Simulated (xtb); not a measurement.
**AlNH5Br (SMILES [NH3+][AlH2-][Br]) at GFN2-xTB**

Aim: the vertical singlet–triplet gap of AlNH5Br at GFN2-xTB, from 2 runs. 

The results are computed with xtb 6.7.1.

16 further runs of the same task are left out: 16 set aside as unsound or not needed.

**1. The system as given**

AlNH5Br: 8 atoms, total charge 0, spin state singlet. SMILES: `[NH3+][AlH2-][Br]`. The shape comes from GFN2-xTB, which is rough for such elements, and wasn't checked as a minimum.

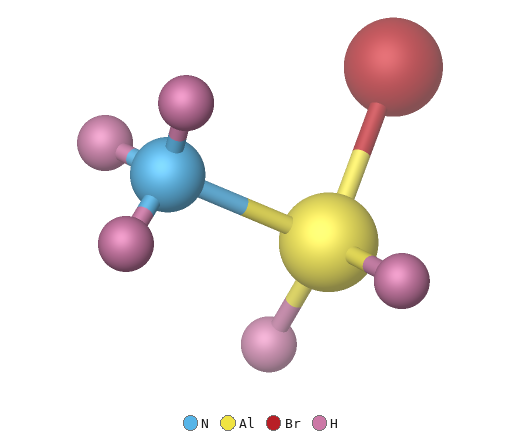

Viewed from a chosen angle; nitrogen blue, aluminium yellow, bromine red, hydrogen pink.

**2. Energy and forces at GFN2-xTB**

The input, struc.tmol:

```
$coord
     -1.323961020174      1.271936859963     -0.554823590190  n
      1.169003477955     -1.589221876288      0.485489538678  al
      4.416800179304      0.780891526479      1.953693353944  br
     -1.819220442916      2.384059581567      0.941839500513  h
     -2.933043918032      0.502875019024     -1.275111599852  h
     -0.562401391950      2.419699816277     -1.905996666559  h
      1.536781976329     -2.836913550072     -2.134275582414  h
     -0.483977757778     -2.933346274212      2.489166148618  h
$end
```

Command:

```sh
xtb struc.tmol --json --grad --parallel 1 | tee struc.out
```

Standard output, cut to the lines that bear on the results:

```text
* xtb version 6.7.1
[...]
          :  # basis functions                  29          :
[...]
          :  # electrons                        20          :
[...]
          :  Hamiltonian                  GFN2-xTB          :
[...]
          :  net charge                          0          :
          :  unpaired electrons                  0          :
[...]
   *** convergence criteria satisfied after 15 iterations ***
[...]
         ::                     SUMMARY                     ::
         :::::::::::::::::::::::::::::::::::::::::::::::::::::
         :: total energy             -10.715206498368 Eh    ::
         :: gradient norm              0.000161998597 Eh/a0 ::
         :: HOMO-LUMO gap              6.409662380190 eV    ::
         ::.................................................::
         :: SCC energy               -10.793415277578 Eh    ::
         :: -> isotropic ES            0.054292491881 Eh    ::
         :: -> anisotropic ES          0.006278700834 Eh    ::
         :: -> anisotropic XC         -0.011786946015 Eh    ::
         :: -> dispersion             -0.004499158382 Eh    ::
         :: repulsion energy           0.078208779210 Eh    ::
         :: add. restraining           0.000000000000 Eh    ::
         :: total charge               0.000000000000 e     ::
         :::::::::::::::::::::::::::::::::::::::::::::::::::::
[...]
        10        2.0000           -0.3968081             -10.7977 (HOMO)
        11                         -0.1612573              -4.3880 (LUMO)
[...]
     #   Z          covCN         q      C6AA      α(0)
     1   7 n        3.322    -0.305    27.832     7.835
     2  13 al       3.297     0.355    93.667    19.722
     3  35 br       0.792    -0.270   192.204    22.352
     4   1 h        0.860     0.216     1.029     1.589
     5   1 h        0.860     0.205     1.079     1.627
     6   1 h        0.860     0.216     1.028     1.588
     7   1 h        0.881    -0.209    11.545     5.319
     8   1 h        0.881    -0.208    11.519     5.313
[...]
     #   Z sym  total        # sym  WBO       # sym  WBO       # sym  WBO
 ---------------------------------------------------------------------------
     1   7 n    3.365 --     5 h    0.941     4 h    0.932     6 h    0.932
                             2 al   0.519
     2  13 al   3.508 --     3 br   1.195     8 h    0.872     7 h    0.872
                             1 n    0.519
     3  35 br   1.270 --     2 al   1.195
     4   1 h    0.953 --     1 n    0.932
     5   1 h    0.958 --     1 n    0.941
     6   1 h    0.953 --     1 n    0.932
     7   1 h    0.956 --     2 al   0.872
     8   1 h    0.957 --     2 al   0.872
 ---------------------------------------------------------------------------
[...]
molecular dipole:
                 x           y           z       tot (Debye)
 q only:       -1.710       1.182      -0.730
   full:       -2.640       0.674      -1.147       7.514
molecular quadrupole (traceless):
[...]
          | TOTAL ENERGY              -10.715206498368 Eh   |
          | GRADIENT NORM               0.000161998597 Eh/α |
          | HOMO-LUMO GAP               6.409662380190 eV   |
           -------------------------------------------------
[...]
```

Standard error:

```text
normal termination of xtb
```

Run time: 0.092 s. Hardware: 1 thread of AMD EPYC, shared host.

**3. The triplet at the same level**

The input, coord:

```
$coord angs
    -0.7006100     0.6730800    -0.2936000  N
     0.6186100    -0.8409800     0.2569100  Al
     2.3372700     0.4132300     1.0338500  Br
    -0.9626900     1.2615900     0.4984000  H
    -1.5521000     0.2661100    -0.6747600  H
    -0.2976100     1.2804500    -1.0086100  H
     0.8132300    -1.5012300    -1.1294100  H
    -0.2561100    -1.5522600     1.3172100  H
$end
```

Command:

```sh
xtb coord --uhf 2 --grad > xtb.out 2> xtb.err
```

Standard output, cut to the lines that bear on the results:

```text
* xtb version 6.7.1
[...]
          :  # basis functions                  29          :
[...]
          :  # electrons                        20          :
[...]
          :  Hamiltonian                  GFN2-xTB          :
[...]
          :  net charge                          0          :
          :  unpaired electrons                  2          :
[...]
   *** convergence criteria satisfied after 31 iterations ***
[...]
         ::                     SUMMARY                     ::
         :::::::::::::::::::::::::::::::::::::::::::::::::::::
         :: total energy             -10.453374662070 Eh    ::
         :: gradient norm              0.048348002353 Eh/a0 ::
         :: HOMO-LUMO gap              0.251518525726 eV    ::
         ::.................................................::
         :: SCC energy               -10.531583441282 Eh    ::
         :: -> isotropic ES            0.061931042213 Eh    ::
         :: -> anisotropic ES          0.002169881396 Eh    ::
         :: -> anisotropic XC          0.000747207168 Eh    ::
         :: -> dispersion             -0.003484036622 Eh    ::
         :: repulsion energy           0.078208779212 Eh    ::
         :: add. restraining           0.000000000000 Eh    ::
         :: total charge              -0.000000000002 e     ::
         :::::::::::::::::::::::::::::::::::::::::::::::::::::
[...]
        11        0.9923           -0.1002745              -2.7286 (HOMO)
        12        0.0076           -0.0910314              -2.4771 (LUMO)
[...]
     #   Z          covCN         q      C6AA      α(0)
     1   7 N        3.322    -0.265    26.853     7.696
     2  13 Al       3.297    -0.032   102.874    20.668
     3  35 Br       0.792    -0.272   192.269    22.356
     4   1 H        0.860     0.208     1.067     1.618
     5   1 H        0.860     0.182     1.202     1.717
     6   1 H        0.860     0.208     1.067     1.618
     7   1 H        0.881    -0.015     3.339     2.860
     8   1 H        0.881    -0.014     3.327     2.855
[...]
          | TOTAL ENERGY              -10.453374662070 Eh   |
          | GRADIENT NORM               0.048348002353 Eh/α |
          | HOMO-LUMO GAP               0.251518525726 eV   |
           -------------------------------------------------
[...]
```

Standard error:

```text
normal termination of xtb
```

Wall time 0.1 s (1 thread of AMD EPYC, shared host).

**4. Results**

Level: GFN2-xTB.

```
                                        quantity          value
                           singlet: total energy   -10.71521 Eh
                          singlet: dipole moment         7.51 D
                            singlet: HOMO energy      -10.80 eV
                            singlet: LUMO energy       -4.39 eV
                          singlet: HOMO–LUMO gap        6.41 eV
                      singlet: dispersion energy  -11.81 kJ/mol
               singlet: largest force on an atom     0.006 eV/Å
         singlet: mean polarisability (D4 model)     65.3 bohr³
                           triplet: total energy   -10.45337 Eh
                          triplet: dipole moment         7.79 D
            triplet: HOMO energy (partly filled)       -2.73 eV
                            triplet: LUMO energy       -2.48 eV
                      triplet: dispersion energy   -9.15 kJ/mol
               triplet: largest force on an atom     1.779 eV/Å
         triplet: mean polarisability (D4 model)     61.4 bohr³
vertical energy of the triplet above the singlet       7.125 eV
```

In words: The method runs without spin polarisation, so open shells lack the exchange term that lowers high spin: such gaps come out too high and can have the wrong sign. At this shape the triplet lies 7.12 eV (687 kJ/mol) above the singlet.
